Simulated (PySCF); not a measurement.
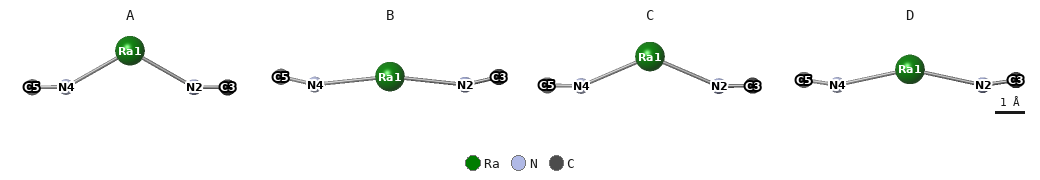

4 geometries from one relaxation of RaC2N2, in shuffled order. A ball-and-stick model, seen face on.

The start is a saddle point found before, displaced along its imaginary mode.

These are results of RKS PBE0, Ra CRENBL with ECP78, N def2-SVP, C def2-SVP; non-relativistic Hamiltonian with scalar-relativistic core potentials; density fitting (PySCF 2.14.0), not measurements. (symmetry kept (C2v))

> Order the frames from highest to lowest energy.

B, D, C, A. They are steps 0, 4, 6, 11, at +6.59 kcal/mol, +3.16 kcal/mol, +0.77 kcal/mol relative to the last. The energy falls by 6.59 kcal/mol in 11 geometry steps. The largest force component goes from 3 to 0.0033 eV/Å. The largest move after the best rigid fit is that of Ra1, 0.90 Å. By element the largest moves are Ra 0.90 Å, C 0.54 Å, N 0.40 Å. Some distances before and after: Ra1–N2 2.651 → 2.573 Å, N2–C3 1.212 → 1.182 Å. Among the angles between lasting bonds that change: N2–Ra1–N4 167.9° → 121.2°, Ra1–N2–C3 161.1° → 151.1°. Cost: 24 s on 2 threads of Arm Neoverse V2, with other jobs on the host, peak memory 0.83 GiB.
